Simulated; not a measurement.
**Single-point calculation, with input and output: InSb**

The run: single-point calculation of InSb (F-43m, 2 atoms in the cell). Method and program: DFT, r2SCAN, plane waves, PAW, no spin polarisation.

The structure was built on a prototype by a generator. The geometry comes from this level: r2SCAN. It belongs to a series of runs on one base structure; here: drawn settings. Figures and captions count atoms from 1; the log counts them from 0 in places.

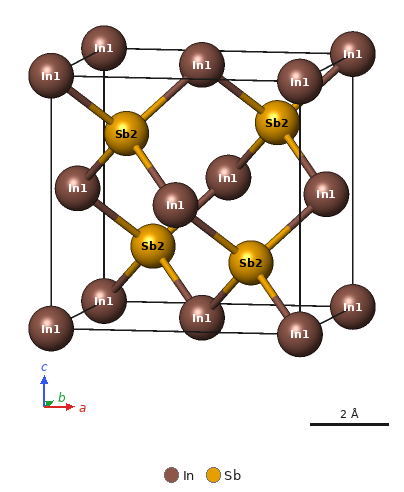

Fig. 1: The input geometry (ball-and-stick view of the cell 4 times as large as that of the calculation, set on its symmetry axes, seen slightly off an axis; atoms are numbered from 1 in the order of the input).

## Summary

- outcome: converged
- space group (tolerance 0.01 Å): F-43m (216)
- electrons treated: 28
- free energy: −12111.4218 eV
- Fermi energy: 6.760 eV
- band gap: 0.01 eV
- hardware: 4 threads of Arm Neoverse V1, 24 GiB of memory available, shared host
- wall time: 28 s (CPU time 1.8 min)
- peak memory: 1.2 GiB

## Notes

Settings chosen away from the usual ones: drawn settings. Warnings of the run: the optical spectrum is taken on partly filled bands.

## Input file
```yaml
crystal:
  lattice:
    - [0.0, 3.2795130136, 3.2795130136]
    - [3.2795130136, 0.0, 3.2795130136]
    - [3.2795130136, 3.2795130136, 0.0]
  atoms:
    - { symbol: In, position: [0.0, 0.0, 0.0] }
    - { symbol: Sb, position: [0.25, 0.25, 0.25] }
kpoints:
  mp_grid: { grid: [6, 6, 6] }
hamiltonian:
  xc: r2scan
scf:
  occupations: { method: fermi_dirac, width: 0.02 }
output:
  optics:
    e_range: [2, 10]
    de: 0.05
    sigma: 0.03
    scissors: 0
    scheme: gaussian
    drude_damping: 0.1
    bands: { spectra_wanted_up_to: 10 }
  write_density: true
  write_potential: true
  elf: true
  volumetric_format: npy
```

Run as:
```bash
dft run input.yaml --threads 4 --pin off --max-ram 3686MiB --backend cpu --events-out ev --progress --plain --runs-dir out
```

## What the program printed
```
Engine: dft, aarch64-unknown-linux-gnu
Pseudopotentials: kind: paw
Pseudopotential: In, paw, valence charge 13, recommended cutoff 500 eV (meta_gga), In.paw
Pseudopotential: Sb, paw, valence charge 15, recommended cutoff 500 eV (meta_gga), Sb.paw
Functional definition: r2SCAN
  parameter k0 = 0.174
  parameter k1 = 0.065
  parameter a1 = 4.9479
  exchange = r2scan_x(k0 = k0, k1 = k1, a1 = a1)
  correlation = r2scan_c
Crystal: 2 atoms, lattice volume = 70.544 Å³
Basis set: ecut = 500 eV, 1807 PW (Γ), exchange–correlation on 144×144×144 points (64 copies of the dense FFT grid, shifted against one another)
Bands: 18, of which v1, the nominal top of the filled ones, is band 14 counted from 1 (13 counted from 0)
Symmetry: 24 space group operations
Space group: F-43m (ITA 216), of the structure as read, at distance tolerance 4.1e-5 Å
k-points: 16 of 216 (time reversal used)
Non-local potential: In, projectors of the file, l = 0: 2, l = 1: 2, l = 2: 2, l = 3: 2
Non-local potential: Sb, projectors of the file, l = 0: 2, l = 1: 2, l = 2: 2, l = 3: 2
PAW form: soft (Blöchl's): semilocal exchange-correlation on the pseudo side does not see the compensation charge
PAW frozen core: In, regenerated for the run's functional (the file was generated under x = pbe(κ = 0.804, μ = 0.2195149727645171), c = pbe(β = 0.06672455060314922))
PAW frozen core: Sb, regenerated for the run's functional (the file was generated under x = pbe(κ = 0.804, μ = 0.2195149727645171), c = pbe(β = 0.06672455060314922))
PAW one-centre angular grid: In, 590 points (default); XC on 289 of its mesh's 2783 points in the sphere
PAW one-centre angular grid: Sb, 590 points (default); XC on 160 Gauss nodes
Initial density: superposition of atomic densities (neutral atoms: chi_scale 0, normalization atom), corrected by the library's trained network
Initial wavefunctions: pseudopotential atomic-orbital guess
Functional: x = r2scan, c = r2scan; τ floored in thin density (d = 2e-4 eV/Å³)
SCF iter   1: F=—  HF=-12111.415215 eV  |F-HF|=—  |Δ(HF+E_count)|=         —  Δρ=5.96e-3  dr2=1.44e-2  dr2_τ=6.19e-3  ethr=1.77e-3  ⟨swp⟩=6.5  Hψ=1659  notcnv=0
preconditioner: auto → none  [insulator: Δε(μ)=0.720 eV  Ē_g=14.644 eV  σ=0.020 eV  W_gap=0.68  n_scr=14 (ndim 8)  ℏωp=18.8 eV  f_vac=0.121  D(μ)=0.32/eV (n_scr^D=0)  ε∞_Penn≈2.6]
SCF iter   2: F=—  HF=-12111.421379 eV  |F-HF|=—  |Δ(HF+E_count)|=   6.16e-3  Δρ=1.88e-3  dr2=1.64e-3  dr2_τ=6.36e-5  ethr=5.15e-5  ⟨swp⟩=3.0  Hψ=673  notcnv=0
SCF iter   3: F=—  HF=-12111.421778 eV  |F-HF|=—  |Δ(HF+E_count)|=   3.99e-4  Δρ=8.53e-4  dr2=2.58e-4  dr2_τ=7.07e-6  ethr=5.85e-6  ⟨swp⟩=2.0  Hψ=389  notcnv=0
SCF iter   4: F=—  HF=-12111.421842 eV  |F-HF|=—  |Δ(HF+E_count)|=   6.39e-5  Δρ=1.22e-4  dr2=6.46e-6  dr2_τ=1.35e-7  ethr=9.21e-7  ⟨swp⟩=2.9  Hψ=484  notcnv=0
SCF iter   5: F=—  HF=-12111.421844 eV  |F-HF|=—  |Δ(HF+E_count)|=   1.78e-6  Δρ=2.10e-5  dr2=2.68e-7  dr2_τ=8.35e-9  ethr=2.31e-8  ⟨swp⟩=2.1  Hψ=503  notcnv=0
SCF iter   6: F=—  HF=-12111.421846 eV  |F-HF|=—  |Δ(HF+E_count)|=   2.15e-6  Δρ=4.64e-6  dr2=9.18e-9  dr2_τ=4.22e-10  ethr=9.56e-10  ⟨swp⟩=2.3  Hψ=478  notcnv=0
SCF iter   7: F=—  HF=-12111.421846 eV  |F-HF|=—  |Δ(HF+E_count)|=   8.89e-9  Δρ=9.29e-7  dr2=3.69e-10  dr2_τ=2.11e-11  ethr=3.28e-11  ⟨swp⟩=2.0  Hψ=513  notcnv=0
SCF iter   8: F=-12111.421846 eV  HF=-12111.421846 eV  |F-HF|=3.64e-12  |Δ(HF+E_count)|=  5.78e-10  Δρ=1.29e-7  dr2=9.48e-12  dr2_τ=2.84e-13  ethr=1.00e-12  ⟨swp⟩=2.1  Hψ=882  notcnv=0
SCF 1 converged in 8 iterations: F = -12111.421846 eV  dr2 = 9.48e-12
  greatest PAW one-centre occupation: 0.993 electrons in one spin orbital (limit 2), on the Sb atom at site 1 (counted from 0), in its partial waves of l = 2
```

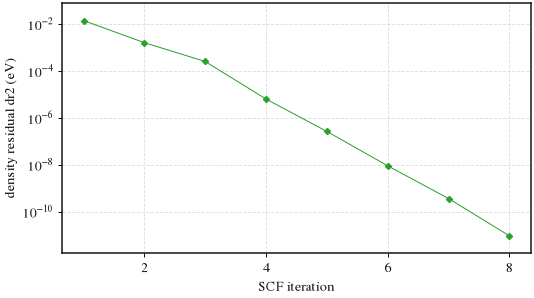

Fig. 2: Convergence of the self-consistent field: density residual dr2 against the SCF iteration. The residual falls at every step.

```
NSCF: frozen V_eff on 16 k-points
Optics k sum: 0 of 16 k-points
Optics k sum: 1 of 16 k-points
Optics k sum: 2 of 16 k-points
Optics k sum: 3 of 16 k-points
Optics k sum: 4 of 16 k-points
Optics k sum: 5 of 16 k-points
Optics k sum: 6 of 16 k-points
Optics k sum: 7 of 16 k-points
Optics k sum: 8 of 16 k-points
Optics k sum: 9 of 16 k-points
Optics k sum: 10 of 16 k-points
Optics k sum: 11 of 16 k-points
Optics k sum: 12 of 16 k-points
Optics k sum: 13 of 16 k-points
Optics k sum: 14 of 16 k-points
Optics k sum: 15 of 16 k-points
Optics k sum: 16 of 16 k-points
Optics k sum: 0 of 16 k-points
Optics k sum: 1 of 16 k-points
Optics k sum: 2 of 16 k-points
Optics k sum: 3 of 16 k-points
Optics k sum: 4 of 16 k-points
Optics k sum: 5 of 16 k-points
Optics k sum: 6 of 16 k-points
Optics k sum: 7 of 16 k-points
Optics k sum: 8 of 16 k-points
Optics k sum: 9 of 16 k-points
Optics k sum: 10 of 16 k-points
Optics k sum: 11 of 16 k-points
Optics k sum: 12 of 16 k-points
Optics k sum: 13 of 16 k-points
Optics k sum: 14 of 16 k-points
Optics k sum: 15 of 16 k-points
Optics k sum: 16 of 16 k-points
Optics k sum: 0 of 16 k-points
Optics k sum: 1 of 16 k-points
Optics k sum: 2 of 16 k-points
Optics k sum: 3 of 16 k-points
Optics k sum: 4 of 16 k-points
Optics k sum: 5 of 16 k-points
Optics k sum: 6 of 16 k-points
Optics k sum: 7 of 16 k-points
Optics k sum: 8 of 16 k-points
Optics k sum: 9 of 16 k-points
Optics k sum: 10 of 16 k-points
Optics k sum: 11 of 16 k-points
Optics k sum: 12 of 16 k-points
Optics k sum: 13 of 16 k-points
Optics k sum: 14 of 16 k-points
Optics k sum: 15 of 16 k-points
Optics k sum: 16 of 16 k-points
Optics k sum: 0 of 16 k-points
Optics k sum: 1 of 16 k-points
Optics k sum: 2 of 16 k-points
Optics k sum: 3 of 16 k-points
Optics k sum: 4 of 16 k-points
Optics k sum: 5 of 16 k-points
Optics k sum: 6 of 16 k-points
Optics k sum: 7 of 16 k-points
Optics k sum: 8 of 16 k-points
Optics k sum: 9 of 16 k-points
Optics k sum: 10 of 16 k-points
Optics k sum: 11 of 16 k-points
Optics k sum: 12 of 16 k-points
Optics k sum: 13 of 16 k-points
Optics k sum: 14 of 16 k-points
Optics k sum: 15 of 16 k-points
Optics k sum: 16 of 16 k-points
Optics k sum: 0 of 16 k-points
Optics k sum: 1 of 16 k-points
Optics k sum: 2 of 16 k-points
Optics k sum: 3 of 16 k-points
Optics k sum: 4 of 16 k-points
Optics k sum: 5 of 16 k-points
Optics k sum: 6 of 16 k-points
Optics k sum: 7 of 16 k-points
Optics k sum: 8 of 16 k-points
Optics k sum: 9 of 16 k-points
Optics k sum: 10 of 16 k-points
Optics k sum: 11 of 16 k-points
Optics k sum: 12 of 16 k-points
Optics k sum: 13 of 16 k-points
Optics k sum: 14 of 16 k-points
Optics k sum: 15 of 16 k-points
Optics k sum: 16 of 16 k-points
Optics k sum: 0 of 16 k-points
Optics k sum: 1 of 16 k-points
Optics k sum: 2 of 16 k-points
Optics k sum: 3 of 16 k-points
Optics k sum: 4 of 16 k-points
Optics k sum: 5 of 16 k-points
Optics k sum: 6 of 16 k-points
Optics k sum: 7 of 16 k-points
Optics k sum: 8 of 16 k-points
Optics k sum: 9 of 16 k-points
Optics k sum: 10 of 16 k-points
Optics k sum: 11 of 16 k-points
Optics k sum: 12 of 16 k-points
Optics k sum: 13 of 16 k-points
Optics k sum: 14 of 16 k-points
Optics k sum: 15 of 16 k-points
Optics k sum: 16 of 16 k-points
output.optics: what the bands over the 31 summed would add to eps1, eps2 and the energy-loss function is held between a lower and an upper bound (8 Lanczos steps). eps1, eps2 and their loss function (loss_summed_bands) are given on every row as the summed bands alone make them. Along an axis, on a row where the two bounds hold the loss function to about 1 % of the greater of itself and 0.5 % of |1/eps|, its cell (loss_completed) is given, with the completed eps1 and eps2 that it is formed of (a cell that is left empty reads nan in the table and null in the record). The two bounds hold it so along every axis on all 161 rows up to 10.000 eV. The run works to bound the rows up to 10.000 eV and no higher ones: a peak of the loss function over that energy may be left empty with no warning. To have the run work for it, set output.optics.bands.spectra_wanted_up_to to a higher energy. perfect_screening_sum, loss_f_sum_n_eff and, beside carriers, perfect_screening_limit are those of loss_summed_bands: over the bounded function the two sums would run over rows that are not all bounded, and lack what the bands left out lay past the top of the energy grid. Bounded is said of the bands left out alone, which are those that the basis at basis.ecutwfc holds: it says nothing of that cutoff, of the k-point mesh, of what the sum inside its cells errs by (eps2_relative_error), of the factors of all_electron_strengths, nor of how far the SCF is converged. The bands left out are taken at the k-points, and what their mean over the points' cells stands off that by is in neither bound: the run's estimate of it, which the test of a row counts in, is 0.01 % of |eps| at the most among the values given; where the mean stood off by over 0.5 % the points' spread read 0.1 to 3 times that
SCF converged after 8 iterations
Free energy (F): -12111.421846 eV
Harris-Foulkes:  -12111.421846 eV  (|F-HF|=3.64e-12)
Internal energy: -12111.421437 eV  (E = F + TS)
E sigma→0 (E₀):  -12111.421642 eV
Entropy (-TS):   -0.000409 eV (-0.205 meV/atom)
Fermi energy:    6.760099 eV
--- Per-component energies (eV) ---
  E_band       = -289.876000
  E_kinetic    = 448.934661
  E_local      = -3249.571369  (includes V_loc(G=0)·N_el)
  E_nonlocal   = 731.430826
  E_hartree    = 1397.902908
  E_xc         = -327.570529
  E_vxc        = -208.554637  (∫ρ·V_xc dr)
  E_paw        = -8787.790413  (= ΣΔE_a)
  E_vpaw       = -822.273820  (= ΣTr[D̂ρ^β])
  E_aug_tail   = 0.000007  (compensation charges beyond the density's cutoff)
  E_vtau       = 14.352650  (kinetic-family band-sum trace: ∫τ·v_τ [+ j·A + Jᵃ·Aᵃ] dr)
  E_ewald      = -2326.229111
  E_core_change = 1.471583  (= ΣΔE_core)
  E_smearing   = -0.000409  (= −TS)
  E_closure    = 0.000000  (closes the sum)
  Σ components = -12111.421846   (vs F -12111.421846, Δ=0.00e0)
--- Band table (eV; the first three rows and the last of 16) ---
  k-point 0: bands = ["-22.4713", "-22.4713", "-22.4713", "-22.4526", "-22.4526", "-8.3294", "-8.3294", "-8.3294", "-8.2457", "-8.2457", "-4.1431", "6.7341", "6.7341", "6.7341", "6.7485", "9.9652", "9.9652", "9.9652"]
  k-point 1: bands = ["-22.4713", "-22.4711", "-22.4711", "-22.4525", "-22.4525", "-8.3404", "-8.3241", "-8.3241", "-8.2460", "-8.2460", "-3.8940", "4.3240", "6.4103", "6.4103", "7.9137", "10.4168", "10.4168", "10.7209"]
  k-point 2: bands = ["-22.4713", "-22.4706", "-22.4706", "-22.4522", "-22.4522", "-8.3621", "-8.3146", "-8.3146", "-8.2455", "-8.2455", "-3.2532", "2.1473", "5.9356", "5.9356", "7.6610", "10.8352", "10.8352", "12.8420"]
  k-point 15: bands = ["-22.4719", "-22.4701", "-22.4692", "-22.4527", "-22.4512", "-8.3963", "-8.2956", "-8.2887", "-8.2571", "-8.2423", "-2.1647", "0.9200", "4.0562", "4.1652", "9.6427", "9.7558", "12.7630", "12.9970"]
```

## File rho_z.tsv
```
# z_ang	rho[e/angstrom^3]
# format = dft-planar-average/11
# lattice	0.000000000	3.279513014	3.279513014
# lattice	3.279513014	0.000000000	3.279513014
# lattice	3.279513014	3.279513014	0.000000000
# sites	2
# site	49	0.000000000	0.000000000	0.000000000
# site	51	1.639756507	1.639756507	1.639756507
0.000000	7.278370e-1
0.128831	7.299625e-1
0.257663	6.988563e-1
0.386494	6.570195e-1
0.515326	6.325533e-1
0.644157	6.480641e-1
0.772989	7.087403e-1
0.901820	7.948651e-1
1.030652	8.663338e-1
1.159483	8.815115e-1
1.288314	8.204681e-1
1.417146	6.958468e-1
1.545977	5.432305e-1
1.674809	3.998008e-1
1.803640	2.877013e-1
1.932472	2.107763e-1
2.061303	1.614894e-1
2.190134	1.297656e-1
2.318966	1.080800e-1
2.447797	9.233185e-2
2.576629	8.070672e-2
2.705460	7.238920e-2
2.834292	6.692361e-2
2.963123	6.409711e-2
3.091955	6.399025e-2
3.220786	6.708904e-2
3.349617	7.437706e-2
3.478449	8.771427e-2
3.607280	1.106402e-1
3.736112	1.484115e-1
3.864943	2.062166e-1
3.993775	2.863400e-1
4.122606	3.858329e-1
4.251437	4.955221e-1
4.380269	6.005328e-1
4.509100	6.830031e-1
```

## File v_z.tsv
```
# z_ang	v_es[eV]	v_tot[eV]
# format = dft-planar-average/11
# xc	r2scan
# density_cutoff_ev	2000
# datasets	In=:simpson_from_first_knot:soft:shift=0	Sb=:simpson_from_first_knot:soft:shift=0
# lattice	0.000000000	3.279513014	3.279513014
# lattice	3.279513014	0.000000000	3.279513014
# lattice	3.279513014	3.279513014	0.000000000
# sites	2
# site	49	0.000000000	0.000000000	0.000000000
# site	51	1.639756507	1.639756507	1.639756507
0.000000	4.707697e-1	-1.125151e1
0.128831	-1.660192e-1	-1.218195e1
0.257663	-6.582276e-1	-1.284365e1
0.386494	-9.237069e-1	-1.316724e1
0.515326	-9.178652e-1	-1.313075e1
0.644157	-6.428910e-1	-1.274012e1
0.772989	-1.408638e-1	-1.206464e1
0.901820	5.182165e-1	-1.117218e1
1.030652	1.241200e0	-1.017493e1
1.159483	1.928610e0	-9.204144e0
1.288314	2.521454e0	-8.275781e0
1.417146	3.055919e0	-7.349110e0
1.545977	3.607163e0	-6.363251e0
1.674809	4.213118e0	-5.242351e0
1.803640	4.896201e0	-4.002346e0
1.932472	5.665162e0	-2.700979e0
2.061303	6.506391e0	-1.366961e0
2.190134	7.372974e0	-6.431793e-2
2.318966	8.186328e0	1.132021e0
2.447797	8.858683e0	2.124732e0
2.576629	9.335425e0	2.846879e0
2.705460	9.619805e0	3.320640e0
2.834292	9.747649e0	3.554108e0
2.963123	9.740366e0	3.591179e0
3.091955	9.604194e0	3.482230e0
3.220786	9.339139e0	3.157230e0
3.349617	8.930843e0	2.642713e0
3.478449	8.324903e0	1.929391e0
3.607280	7.499100e0	7.809070e-1
3.736112	6.517429e0	-8.126379e-1
3.864943	5.474646e0	-2.589293e0
3.993775	4.451464e0	-4.397234e0
4.122606	3.500948e0	-6.111416e0
4.251437	2.650042e0	-7.618261e0
4.380269	1.887468e0	-8.954132e0
4.509100	1.168613e0	-1.016345e1
```

## File optics_head.txt
```
# E[eV]	eps2_interband_xx	eps2_interband_yy	eps2_interband_zz	eps2_interband_xy	eps2_interband_xz	eps2_interband_yz	eps1_interband_xx	eps1_interband_yy	eps1_interband_zz	eps1_interband_xy	eps1_interband_xz	eps1_interband_yz	eps2_xx	eps2_yy	eps2_zz	eps2_xy	eps2_xz	eps2_yz	eps1_xx	eps1_yy	eps1_zz	eps1
# format = dft-optics/6
# intraband_term = drude
# n_periodic_directions = 3
# eps1_interband_at_0(xx yy zz xy xz yz) = 17.430624 17.430624 17.430624 0.000000 -0.000000 0.000000
# eps1_interband_at_0_completed(xx yy zz) = 17.568690 17.568690 17.568690
# k_sum = mesh_cells
# eps2_relative_error = 0.0038
# drude_weight_relative_error = 0.4562
# eps1_interband_at_0_relative_error = 0.0447
# f_sum_interband_n_eff(xx yy zz) = 12.978049 12.978049 12.978049
# f_sum_interband_n_eff_momentum_only(xx yy zz) = 7.591575 7.591575 7.591575
# fermi_ev = 6.838306
# fermi_mp_grid = 6 6 6
# fermi_mp_shift = 0 0 0
# occupation_method = fermi_dirac
# smearing_width_ev = 2e-2
# drude_damping_ev = 1e-1
# drude_plasma_energy_squared_ev2(xx yy zz xy xz yz) = 0.008918 0.008918 0.008918 0.000000 -0.000000 0.000000
# drude_plasma_energy_ev(xx yy zz) = 0.094436 0.094436 0.094436
# f_sum_intraband_n_eff(xx yy zz) = 0.000456 0.000456 0.000456
# unresolved_interband_energy_squared_ev2(xx yy zz xy xz yz) = 0.000000 0.000000 0.000000 0.000000 0.000000 0.000000
# f_sum_unresolved_interband_n_eff(xx yy zz) = 0.000000 0.000000 0.000000
# f_sum_n_eff(xx yy zz) = 12.978505 12.978505 12.978505 of n_electrons = 28.000000
# loss_f_sum_n_eff(xx yy zz) = 12.978280 12.978280 12.978280
# perfect_screening_sum(xx yy zz) = 1.000000 1.000000 1.000000
# perfect_screening_sum_on_rows(xx yy zz) = 0.948632 0.948632 0.948632
# perfect_screening_limit(xx yy zz) = 1.000000 1.000000 1.000000
# the maxima of the summed bands' own loss function (the loss_summed_bands columns) are measured between the rows too: peak_sampling_summed_bands says what part of their heights the rows count for, and missed_extrema_summed_bands lists those of which they count for under four fifths, the half width
# peak_sampling_summed_bands_xx(least_part_sampled least_sampled_at_ev n_extrema n_missed) = 9.846718e-1 7.37564777590446 12 0
# peak_sampling_summed_bands_yy(least_part_sampled least_sampled_at_ev n_extrema n_missed) = 9.846718e-1 7.375647775904459 12 0
# peak_sampling_summed_bands_zz(least_part_sampled least_sampled_at_ev n_extrema n_missed) = 9.846718e-1 7.375647775904459 12 0
# peak_sampling_completed and missed_extrema_completed say the same of the loss function that is bounded in the bands left out (the loss_completed columns), of its maxima between two points that are bounded alone
# peak_sampling_completed_xx(least_part_sampled least_sampled_at_ev n_extrema n_missed) = 9.895815e-1 7.37068481262003 12 0
# peak_sampling_completed_yy(least_part_sampled least_sampled_at_ev n_extrema n_missed) = 9.895815e-1 7.370684812620025 12 0
# peak_sampling_completed_zz(least_part_sampled least_sampled_at_ev n_extrema n_missed) = 9.895815e-1 7.370684812620028 12 0
# n_bands = 31
# n_bands_set_by = photon_energy
# the loss_summed_bands columns' heights are not shown to be converged in n_bands (drawn for output.optics.bands)
# valid_up_to_ev = 18.741990
# evaluated_top_ev = 50.950000
# all_electron_strengths = true
# band_completion = completed
# the eps1, eps2 and loss_summed_bands columns, and eps_inf_summed_bands or eps1_interband_at_0, are the summed bands' own on every row. eps_inf is eps_inf_completed where that is given along all three axes. loss_summed_bands is the loss function of that eps1 and eps2 (beside carriers the total's).
# response = whole
# tolerance = 0.01
# method = lanczos_chains
# lanczos_steps = 8
# chains_run = together
# ended_by = wanted_rows_settled
# boundable_up_to_ev = 18.741985
# wanted_up_to_ev = 10.000000
# the run works to bound the rows up to wanted_up_to_ev and no higher ones, so that a peak of the completed columns over that energy may read nan with no warning: a higher spectra_wanted_up_to under output.optics.bands (a deck at auto types it in the place of auto) has the run work for it too
# change_inside_cells = 0.0001 (estimated)
# the bands left out are taken at the k-points, and what their mean over the points' cells stands off that by is in neither bound: this much, as a part of |eps| at the most among the values given, which the test of a row counts in (under method = linear_solves it holds an estimate of how far a sum a
# bound_at_0(xx yy zz) = bounded bounded bounded
# rows_by_bound_xx(bounded bounds_too_wide limited_by_band_error limited_by_mesh_spread above_boundable_range not_finite) = 161 0 0 0 0 0
# rows_by_bound_yy(bounded bounds_too_wide limited_by_band_error limited_by_mesh_spread above_boundable_range not_finite) = 161 0 0 0 0 0
# rows_by_bound_zz(bounded bounds_too_wide limited_by_band_error limited_by_mesh_spread above_boundable_range not_finite) = 161 0 0 0 0 0
# bounded_ranges_ev_xx = 2.000000-10.000000
# bounded_ranges_ev_yy = 2.000000-10.000000
# bounded_ranges_ev_zz = 2.000000-10.000000
```
